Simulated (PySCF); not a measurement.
# GaO (doublet): what the fields show

| atom | x (Å) | y (Å) | z (Å) |
| --- | --- | --- | --- |
| Ga | 0.0000 | 0.0000 | -0.3258 |
| O | 0.0000 | 0.0000 | 1.4042 |

All numbers below come from PySCF 2.14.0, PBE0/aug-pcseg-1, non-relativistic, at a bond length of 1.730 Å.

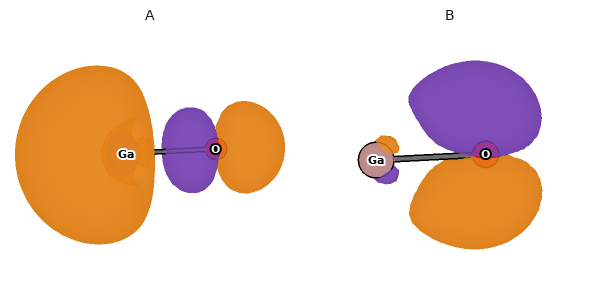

Figure 1. Two frontier α-spin orbitals, each drawn at the value that holds 80 % of its norm (orange and purple are the two phases), in no order; of a degenerate pair one member is drawn.

Name the orbitals and rank them from lowest to highest energy.

Orbital B: π, occupied in this spin, −8.39 eV; mainly on O (90 %).
Orbital A: σ, occupied in this spin, −8.26 eV; mainly on Ga (80 %).

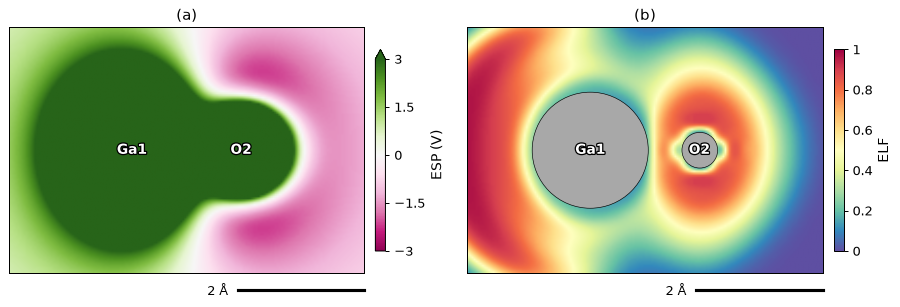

Figure 2. (a) molecular electrostatic potential; (b) electron localisation function on a plane that holds the molecular axis. Grey discs cover the atomic cores in the ELF map.

Read the bonding off the picture.

The plane passes through Ga and O nuclei. Ga–O (1.73 Å): the ELF peaks at about 0.75 in the valence shell of O, 0.6 Å from its nucleus, and is about 0.15 at the midpoint. The ELF also peaks beside O2, away from the bonds: non-bonding electrons, paired or unpaired. Outside the dense part of the molecule the potential is most negative (−2.2 V) near O2.

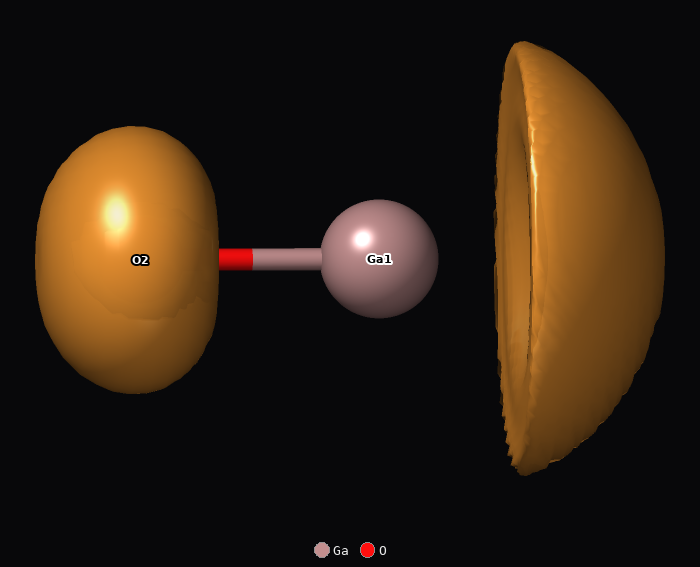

Figure 3. Isosurface of the ELF at 0.75 (orange), seen from one side. Only the valence region is drawn (cores and ρ < 0.01 e/Å³ removed).

What do the ELF domains correspond to?

The ELF exceeds this value in one lobe on Ga, pointing away from the bonds (non-bonding electrons) and one region wrapped around O (its valence shell).
